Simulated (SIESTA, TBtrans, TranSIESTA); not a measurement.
# furandithiolate between two C chains: electron transport, part 4 of 5

Aim: the current through furandithiolate between two C chains as the bias grows, with the potential solved under bias. The current runs along the third cell vector; the first and last atoms are layers of the leads.

SIESTA 5.4.2, TranSIESTA 5.4.2 and TBtrans 5.4.2; PBEsol, numerical atomic orbitals (DZP), PseudoDojo norm-conserving files converted to PSML; Green functions with half-infinite leads (the session's first sound run).

So far, conductance (G₀): step 4 (T(E) at 0 V, case first run) 0.526. Also open channels of the lead: step 4 2.00.

### 8. Transmission and current under bias, bias 0.5 V

This step: PBEsol, numerical atomic orbitals (DZP), PseudoDojo norm-conserving files converted to PSML; open system by non-equilibrium Green functions (TBtrans 5.4.2).

File TBT.fdf:

```
TS.Voltage 0.5 eV
%block TBT.k
  1 0 0 0.0
  0 1 0 0.0
  0 0 1 0.0
%endblock TBT.k
%block TBT.Contour.line
  from -2.0125 eV to 2.0125 eV
  delta 0.025 eV
  method mid-rule
%endblock TBT.Contour.line
TBT.T.Bulk true
TBT.DOS.Gf true
TBT.T.Eig 3
TBT.Elecs.Eta 0.0001 eV
TBT.DOS.A true
TBT.Current.Orb true
%include DEV.fdf
```

Run with:

```bash
OMP_NUM_THREADS=1 mpirun -n 4 tbtrans TBT.fdf > main.tbt0.5.out
```

Log:

```text
[set-up: chosen lines alone; mixer, timer, moment and ruler lines and repeats of a warning are left out throughout]
                           *  WELCOME TO TBtrans  *
reinit: Reading from file TBT.fdf
reinit: System Label: DEV
tbt: Number of transport k-points = 1
tbt: Electronic temperature (reference)             =  300.0000 K
tbt: Voltage                                        =    0.5000 Volts
tbt:           >> Electrodes <<
tbt: >> Left
tbt:   Chemical shift                               =    0.250000 eV
tbt:   Electronic temperature                       =  300.000000 K
[...]
tbt:   Chemical shift                               =   -0.250000 eV
tbt:   Electronic temperature                       =  300.000000 K
tbt:   Electrode self-energy imaginary Eta          =  0.1000E-03 eV
ts:              >> TBtrans contour <<
 Left principal cell is perfect!
 Right principal cell is perfect!
Region (13): [A]-device
  [ 7 -- 19 ]
  [ 1 -- 6 ]
  [ 7 -- 10 ]
  [ 20 -- 25 ]
Region (3): [TRI] device region
tbt: [memory] sum of electrode and sparse: 1.775 MB
tbt: Estimated file size of DEV.TBT.nc: 11.126 MB
[...]
Currents (ensure entire Fermi function window):
Left -> Right, V [V] / I [A]: 0.500000     V / 0.929472E-05 A
Left -> Right, V [V] / P [W]: 0.500000     V / -.237520E-05 W
```

Run time: 3.1 s. Hardware: 4 MPI ranks of Arm Neoverse V1, shared host; peak memory 0.19 GiB.

One spin; bias 0.5 V. The transmission by energy, zero at the mean Fermi level:

```
energy (eV)  transmission
     -2.000         0.891
     -1.800         0.890
     -1.600         0.910
     -1.400         0.944
     -1.200         0.977
     -1.075         0.984
     -1.000         0.979
     -0.800         0.924
     -0.600         0.809
     -0.400         0.666
     -0.200         0.532
      0.000         0.432
      0.200         0.963
      0.400         0.263
      0.600         0.240
      0.800         0.237
      1.000         0.268
      1.200         0.385
      1.400         0.697
      1.475         0.763
      1.600         0.579
      1.800         0.296
      2.000         0.218
```

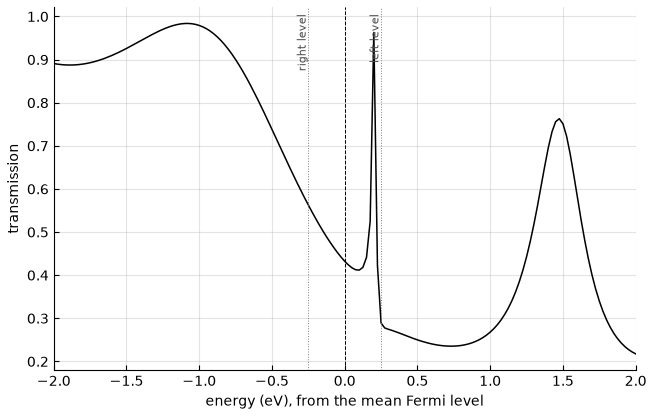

Transmission, plotted against energy.

The current is 18.6 μA for both spins, so I/V is 0.480 G0. TBtrans prints one spin, half of that.

### 9. The open system under bias, bias 0.75 V

This step: PBEsol, numerical atomic orbitals (DZP), PseudoDojo norm-conserving files converted to PSML; open system by non-equilibrium Green functions (TranSIESTA 5.4.2).

The bias moves on to 0.75 V from the last converged density.

File DEV.fdf:

```
SystemLabel DEV
NumberOfAtoms 25
NumberOfSpecies 4
%block ChemicalSpeciesLabel
  1 6 C
  2 16 S
  3 1 H
  4 8 O
%endblock ChemicalSpeciesLabel
LatticeConstant 1.0 Ang
%block LatticeVectors
  13.037247 0.000000 0.000000
  0.000000 9.000000 0.000000
  0.000000 0.000000 27.796685
%endblock LatticeVectors
AtomicCoordinatesFormat Ang
%block AtomicCoordinatesAndAtomicSpecies
  6.518624 4.500000 0.640000 1
  6.518624 4.500000 1.920000 1
  6.518624 4.500000 3.200000 1
  6.518624 4.500000 4.480000 1
  6.518624 4.500000 5.760000 1
  6.518624 4.500000 7.040000 1
  6.518624 4.500000 8.320000 1
  6.518624 4.500000 9.600000 1
  7.288869 4.500009 11.171376 2
  7.599806 4.500010 12.880809 1
  9.787247 4.500012 13.067274 3
  8.812696 4.500010 13.535436 1
  6.589421 4.500006 13.794983 4
  8.523318 4.499999 14.922528 1
  7.148519 4.500000 15.039180 1
  9.235031 4.499993 15.735956 3
  6.174122 4.500002 16.480929 2
  6.518624 4.500000 18.196685 1
  6.518624 4.500000 19.476685 1
  6.518624 4.500000 20.756685 1
  6.518624 4.500000 22.036685 1
  6.518624 4.500000 23.316685 1
  6.518624 4.500000 24.596685 1
  6.518624 4.500000 25.876685 1
  6.518624 4.500000 27.156685 1
%endblock AtomicCoordinatesAndAtomicSpecies
XC.Functional GGA
XC.Authors PBEsol
PAO.BasisSize DZP
PAO.EnergyShift 0.01 Ry
PAO.SplitNorm 0.15
Mesh.Cutoff 300 Ry
ElectronicTemperature 300 K
Spin non-polarized
MaxSCFIterations 120
SCF.MustConverge true
SCF.DM.Tolerance 0.002
SCF.H.Tolerance 0.03 eV
TS.SCF.DM.Tolerance 0.0001
TS.SCF.H.Tolerance 3.675e-04 Ry
SCF.Mixer.Method Pulay
SCF.Mixer.Weight 0.1
SCF.Mixer.History 4
WriteMullikenPop 1
%block kgrid.MonkhorstPack
  1 0 0 0.0
  0 1 0 0.0
  0 0 6 0.0
%endblock kgrid.MonkhorstPack
%block TS.Elecs
  Left
  Right
%endblock TS.Elecs
%block TS.Elec.Left
  HS ELEC.TSHS
  DM-init bulk
  chemical-potential Left
  semi-inf-direction -A3
  electrode-position 1
  bulk true
  Eta 0.0001 eV
  Out-of-core true
  tbt.Out-of-core false
%endblock TS.Elec.Left
%block TS.Elec.Right
  HS ELEC.TSHS
  DM-init bulk
  chemical-potential Right
  semi-inf-direction +A3
  electrode-position end -1
  bulk true
  Eta 0.0001 eV
  Out-of-core true
  tbt.Out-of-core false
%endblock TS.Elec.Right
%block TS.ChemPots
  Left
  Right
%endblock TS.ChemPots
%block TS.ChemPot.Left
  mu V/2
  contour.eq
    begin
      C-Left
      T-Left
    end
%endblock TS.ChemPot.Left
%block TS.Contour.C-Left
  part circle
  from -40.0 eV + V/2 to -10 kT + V/2
  points 25
  method g-legendre
%endblock TS.Contour.C-Left
%block TS.Contour.T-Left
  part tail
  from prev to inf
  points 10
  method g-fermi
%endblock TS.Contour.T-Left
%block TS.ChemPot.Right
  mu -V/2
  contour.eq
    begin
      C-Right
      T-Right
    end
%endblock TS.ChemPot.Right
%block TS.Contour.C-Right
  part circle
  from -40.0 eV - V/2 to -10 kT - V/2
  points 25
  method g-legendre
%endblock TS.Contour.C-Right
%block TS.Contour.T-Right
  part tail
  from prev to inf
  points 10
  method g-fermi
%endblock TS.Contour.T-Right
TS.Elecs.Neglect.Principal true
TS.Contours.Eq.Pole 2.5 eV
%block TS.Contours.nEq
  neq
%endblock TS.Contours.nEq
%block TS.Contour.nEq.neq
  part line
  from -|V|/2 - 5 kT to |V|/2 + 5 kT
  delta 0.02 eV
  method mid-rule
%endblock TS.Contour.nEq.neq
SaveElectrostaticPotential true
DM.UseSaveDM true
SolutionMethod transiesta
TS.Voltage 0.75 eV
TS.SCF.dQ.Converge false
TS.Contours.nEq.Eta 0.005 eV
```

Run with:

```bash
OMP_NUM_THREADS=1 mpirun -n 4 siesta DEV.fdf > main.scf0.75.out
```

Log:

```text
[...]
initatomlists: Number of atoms, orbitals, and projectors:     25   309   219
siesta: k-grid: Number of k-points = 4
ts: Voltage                                         =    0.7500 Volts
Attempting to read DM, EDM from TSDE file... Succeeded...
InitMesh: MESH = 144 x 96 x 300 = 4147200
[...]
iscf     Eharris(eV)        E_KS(eV)     FreeEng(eV)     dDmax    Ef(eV) dHmax(eV)
[...]
ts-scf:   13    -5533.320589    -5533.320385    -5533.320385  0.000177 -4.781960  0.001541
ts-q:    50.307    22.363     1.620    22.363     1.644 -0.668E-01
[...]
ts-q:    50.306    22.363     1.620    22.363     1.644 -0.671E-01
ts-scf:   16    -5533.321203    -5533.321406    -5533.321406  0.000047 -4.781960  0.001004
[...]
SCF Convergence by DM+H criterion
max |DM_out - DM_in|         :     0.0000467854
max |H_out - H_in|      (eV) :     0.0010041384
     Q(TS) - Q(dev)          :    -0.0670531772
SCF cycle converged after 16 iterations
Total charge                  [Q]  :     99.93295
Excess charge                [dQ]  : -6.70532E-02
siesta:         Total =   -4309.925766
siesta:         Fermi =      -4.781960
dhscf: Vacuum level (max, mean) =    0.303581   -0.236824 eV
Job completed
```

It took 21 s on 4 MPI ranks; peak memory 1.2 GiB.

Electrostatic, mean over the points within 1.5 Å of the atoms' projections. The potential energy less that at 0 V, bias 0.75 V by z:

```
z (Å)  potential energy less that at 0 V, bias 0.75 V (eV)
  0.0                                                0.375
  2.5                                                0.343
  5.0                                                0.320
  7.5                                                0.320
 10.0                                                0.266
 12.5                                                0.158
 15.0                                              -0.0283
 17.5                                               -0.175
 20.0                                               -0.295
 22.5                                               -0.313
 25.0                                               -0.339
 27.5                                               -0.374
```

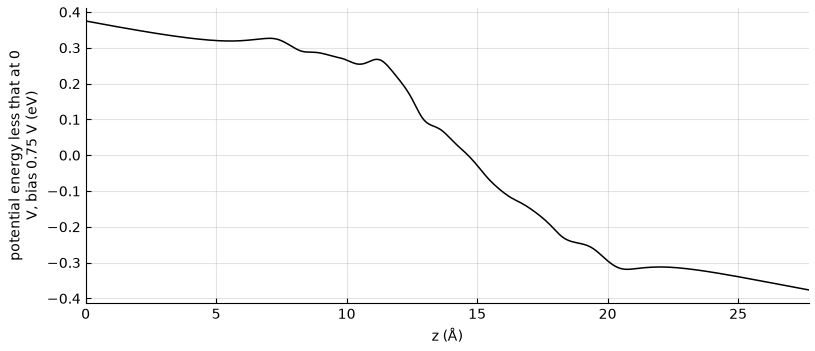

Potential energy less that at 0 V, bias 0.75 V against z.

The open region is not held to a fixed charge; it ends 0.067 electron under neutrality, which can shift levels.

### 10. Transmission and current under bias, bias 0.75 V

This step: PBEsol, numerical atomic orbitals (DZP), PseudoDojo norm-conserving files converted to PSML; open system by non-equilibrium Green functions (TBtrans 5.4.2).

Edit TBT.fdf of step 8 so:

```diff
@@ -1,2 +1,2 @@
-TS.Voltage 0.5 eV
+TS.Voltage 0.75 eV
 %block TBT.k
```

Run with:

```bash
OMP_NUM_THREADS=1 mpirun -n 4 tbtrans TBT.fdf > main.tbt0.75.out
```

Log:

```text
[set-up: chosen lines alone; mixer, timer, moment and ruler lines and repeats of a warning are left out throughout]
                           *  WELCOME TO TBtrans  *
reinit: Reading from file TBT.fdf
reinit: System Label: DEV
tbt: Number of transport k-points = 1
tbt: Electronic temperature (reference)             =  300.0000 K
tbt: Voltage                                        =    0.7500 Volts
tbt:           >> Electrodes <<
tbt: >> Left
tbt:   Chemical shift                               =    0.375000 eV
tbt:   Electronic temperature                       =  300.000000 K
[...]
tbt:   Chemical shift                               =   -0.375000 eV
tbt:   Electronic temperature                       =  300.000000 K
tbt:   Electrode self-energy imaginary Eta          =  0.1000E-03 eV
ts:              >> TBtrans contour <<
 Left principal cell is perfect!
 Right principal cell is perfect!
Region (13): [A]-device
  [ 7 -- 19 ]
  [ 1 -- 6 ]
  [ 7 -- 10 ]
  [ 20 -- 25 ]
Region (3): [TRI] device region
tbt: [memory] sum of electrode and sparse: 1.775 MB
tbt: Estimated file size of DEV.TBT.nc: 11.126 MB
[...]
Currents (ensure entire Fermi function window):
Left -> Right, V [V] / I [A]: 0.750000     V / 0.144523E-04 A
Left -> Right, V [V] / P [W]: 0.750000     V / -.575433E-05 W
```

It took 3.1 s on 4 MPI ranks; peak memory 0.2 GiB.

One spin; bias 0.75 V. Table of transmission by energy, zero at the mean Fermi level:

```
energy (eV)  transmission
    -2.0000         0.892
    -1.7500         0.886
    -1.5000         0.913
    -1.2500         0.955
    -1.0500         0.972
    -1.0000         0.971
    -0.7500         0.905
    -0.5000         0.754
    -0.2500         0.579
     0.0000         0.442
     0.2500         0.423
     0.3250         0.950
     0.5000         0.245
     0.7500         0.238
     1.0000         0.280
     1.2500         0.493
     1.4250         0.770
     1.5000         0.714
     1.7500         0.304
     2.0000         0.206
```

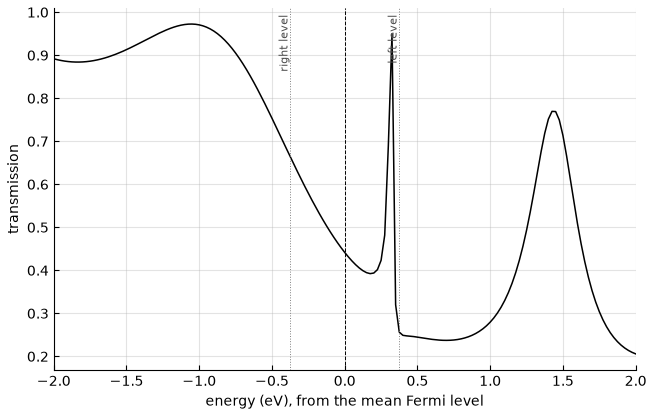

Transmission, plotted against energy.

The current is 28.9 μA for both spins, so I/V is 0.497 G0. TBtrans prints one spin, half of that.

### 11. Transmission and current under bias, bias 1 V

The self-consistent run for this step, of the same form as before, is left out; it ended after 16 cycles with 0.064 electron out of balance.

Edit TBT.fdf of step 10 so:

```diff
@@ -1,2 +1,2 @@
-TS.Voltage 0.75 eV
+TS.Voltage 1.0 eV
 %block TBT.k
```

Run with:

```bash
OMP_NUM_THREADS=1 mpirun -n 4 tbtrans TBT.fdf > main.tbt1.out
```

Log:

```text
[set-up: chosen lines alone; mixer, timer, moment and ruler lines and repeats of a warning are left out throughout]
                           *  WELCOME TO TBtrans  *
reinit: Reading from file TBT.fdf
reinit: System Label: DEV
tbt: Number of transport k-points = 1
tbt: Electronic temperature (reference)             =  300.0000 K
tbt: Voltage                                        =    1.0000 Volts
tbt:           >> Electrodes <<
tbt: >> Left
tbt:   Chemical shift                               =    0.500000 eV
tbt:   Electronic temperature                       =  300.000000 K
[...]
tbt:   Chemical shift                               =   -0.500000 eV
tbt:   Electronic temperature                       =  300.000000 K
tbt:   Electrode self-energy imaginary Eta          =  0.1000E-03 eV
ts:              >> TBtrans contour <<
 Left principal cell is perfect!
 Right principal cell is perfect!
Region (13): [A]-device
  [ 7 -- 19 ]
  [ 1 -- 6 ]
  [ 7 -- 10 ]
  [ 20 -- 25 ]
Region (3): [TRI] device region
tbt: [memory] sum of electrode and sparse: 1.775 MB
tbt: Estimated file size of DEV.TBT.nc: 11.126 MB
[...]
Currents (ensure entire Fermi function window):
Left -> Right, V [V] / I [A]:  1.00000     V / 0.201086E-04 A
Left -> Right, V [V] / P [W]:  1.00000     V / -.110517E-04 W
```

Elapsed: 3.1 s, on 4 MPI ranks; peak memory 0.2 GiB.

One spin; bias 1 V. The transmission by energy, zero at the mean Fermi level:

```
energy (eV)  transmission
     -2.000         0.893
     -1.800         0.879
     -1.600         0.888
     -1.400         0.915
     -1.200         0.947
     -1.025         0.961
     -1.000         0.960
     -0.800         0.925
     -0.600         0.830
     -0.400         0.696
     -0.200         0.562
      0.000         0.452
      0.200         0.384
      0.400         0.609
      0.425          1.00
      0.600         0.227
      0.800         0.239
      1.000         0.286
      1.200         0.457
      1.400         0.778
      1.600         0.452
      1.800         0.249
      2.000         0.197
```

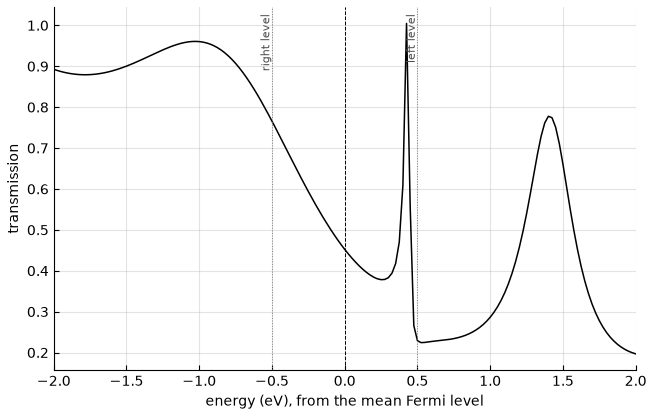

Transmission, plotted against energy.

The current is 40.2 μA for both spins, so I/V is 0.519 G0. TBtrans prints one spin, half of that.

### 12. Transmission and current under bias, bias 1.25 V

The self-consistent run for this step, of the same form as before, is left out; it ended after 21 cycles with 0.062 electron out of balance.

Edit TBT.fdf of step 11 so:

```diff
@@ -1,2 +1,2 @@
-TS.Voltage 1.0 eV
+TS.Voltage 1.25 eV
 %block TBT.k
```

Run with:

```bash
OMP_NUM_THREADS=1 mpirun -n 4 tbtrans TBT.fdf > main.tbt1.25.out
```

Log:

```text
[set-up: chosen lines alone; mixer, timer, moment and ruler lines and repeats of a warning are left out throughout]
                           *  WELCOME TO TBtrans  *
reinit: Reading from file TBT.fdf
reinit: System Label: DEV
tbt: Number of transport k-points = 1
tbt: Electronic temperature (reference)             =  300.0000 K
tbt: Voltage                                        =    1.2500 Volts
tbt:           >> Electrodes <<
tbt: >> Left
tbt:   Chemical shift                               =    0.625000 eV
tbt:   Electronic temperature                       =  300.000000 K
[...]
tbt:   Chemical shift                               =   -0.625000 eV
tbt:   Electronic temperature                       =  300.000000 K
tbt:   Electrode self-energy imaginary Eta          =  0.1000E-03 eV
ts:              >> TBtrans contour <<
 Left principal cell is perfect!
 Right principal cell is perfect!
Region (13): [A]-device
  [ 7 -- 19 ]
  [ 1 -- 6 ]
  [ 7 -- 10 ]
  [ 20 -- 25 ]
Region (3): [TRI] device region
tbt: [memory] sum of electrode and sparse: 1.775 MB
tbt: Estimated file size of DEV.TBT.nc: 11.126 MB
[...]
Currents (ensure entire Fermi function window):
Left -> Right, V [V] / I [A]:  1.25000     V / 0.263345E-04 A
Left -> Right, V [V] / P [W]:  1.25000     V / -.185302E-04 W
```

Elapsed: 3.1 s, on 4 MPI ranks; peak memory 0.2 GiB.

One spin; bias 1.25 V. Transmission against energy, zero at the mean Fermi level:

```
energy (eV)  transmission
    -2.0000         0.894
    -1.7500         0.873
    -1.5000         0.888
    -1.2500         0.925
    -1.0000         0.949
    -0.7500         0.907
    -0.5000         0.776
    -0.2500         0.606
     0.0000         0.462
     0.2500         0.376
     0.5000         0.629
     0.7500         0.218
     1.0000         0.284
     1.2500         0.572
     1.3750         0.780
     1.5000         0.611
     1.7500         0.260
     2.0000         0.190
```

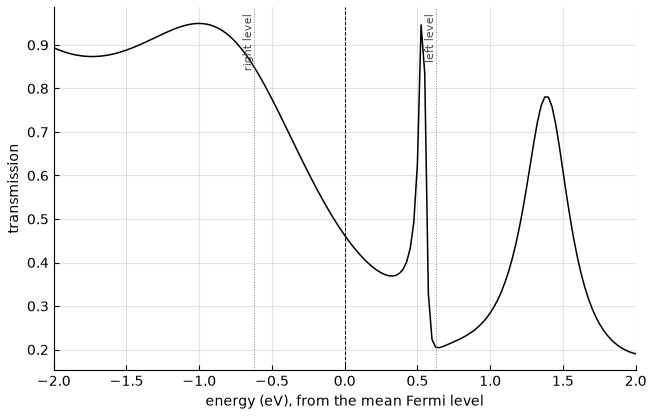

Transmission, plotted against energy.

The current is 52.7 μA for both spins, so I/V is 0.544 G0. TBtrans prints one spin, half of that.

### 13. Self-consistent junction under bias, bias 1.5 V

This step: PBEsol, numerical atomic orbitals (DZP), PseudoDojo norm-conserving files converted to PSML; open system by non-equilibrium Green functions (TranSIESTA 5.4.2).

The bias moves on to 1.5 V from the last converged density.

Edit DEV.fdf of step 9 so:

```diff
@@ -150,3 +150,3 @@
 SolutionMethod transiesta
-TS.Voltage 0.75 eV
+TS.Voltage 1.5 eV
 TS.SCF.dQ.Converge false
```

Run with:

```bash
OMP_NUM_THREADS=1 mpirun -n 4 siesta DEV.fdf > main.scf1.5.out
```

Log:

```text
[...]
initatomlists: Number of atoms, orbitals, and projectors:     25   309   219
siesta: k-grid: Number of k-points = 4
ts: Voltage                                         =    1.5000 Volts
Attempting to read DM, EDM from TSDE file... Succeeded...
InitMesh: MESH = 144 x 96 x 300 = 4147200
[...]
iscf     Eharris(eV)        E_KS(eV)     FreeEng(eV)     dDmax    Ef(eV) dHmax(eV)
[...]
ts-scf:   13    -5533.025001    -5533.015786    -5533.015786  0.000329 -4.781960  0.004346
ts-q:    50.321    22.363     1.613    22.363     1.643 -0.596E-01
[...]
ts-q:    50.321    22.363     1.613    22.363     1.643 -0.595E-01
ts-scf:   16    -5533.010029    -5533.010721    -5533.010721  0.000063 -4.781960  0.000635
[...]
SCF Convergence by DM+H criterion
max |DM_out - DM_in|         :     0.0000632001
max |H_out - H_in|      (eV) :     0.0006350595
     Q(TS) - Q(dev)          :    -0.0594934025
SCF cycle converged after 16 iterations
Total charge                  [Q]  :     99.94051
Excess charge                [dQ]  : -5.94934E-02
siesta:         Total =   -4309.615081
siesta:         Fermi =      -4.781960
dhscf: Vacuum level (max, mean) =    0.678363   -0.221200 eV
Job completed
```

Wall time 23 s (4 MPI ranks); peak memory 1.2 GiB.

Electrostatic, mean over the points within 1.5 Å of the atoms' projections. The potential energy less that at 0 V, bias 1.5 V by z:

```
z (Å)  potential energy less that at 0 V, bias 1.5 V (eV)
    0                                               0.750
    2                                               0.696
    4                                               0.651
    6                                               0.637
    8                                               0.590
   10                                               0.539
   12                                               0.441
   14                                              0.0995
   16                                              -0.174
   18                                              -0.391
   20                                              -0.585
   22                                              -0.620
   24                                              -0.651
   26                                              -0.704
```

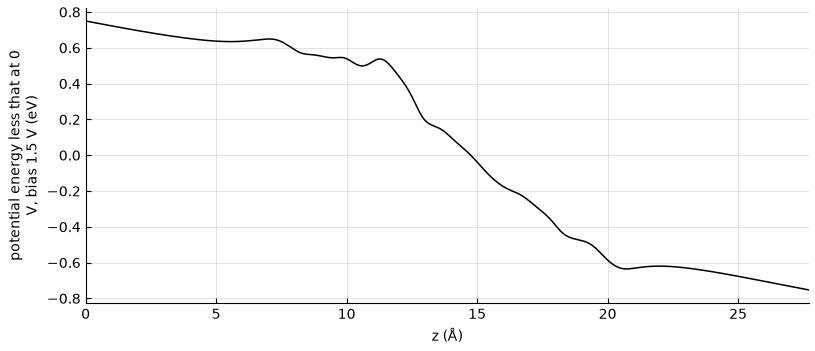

Potential energy less that at 0 V, bias 1.5 V against z.

The open region is not held to a fixed charge; it ends 0.059 electron under neutrality, which can shift levels.

(Part 4 of 5 ends here.)

[Logs are printed without paths, hosts, clocks, repeated set-up lines and the standing remarks that a program may print on its own settings, such as how far it seeks lower states.]

[Hosts, paths, dates, database ids (printed as entryN), source tags and the programs' standing remarks are cut or masked in the printed files.]

[The hand estimate by Mott's formula is printed only where it lies within 25 % of the full integral.]
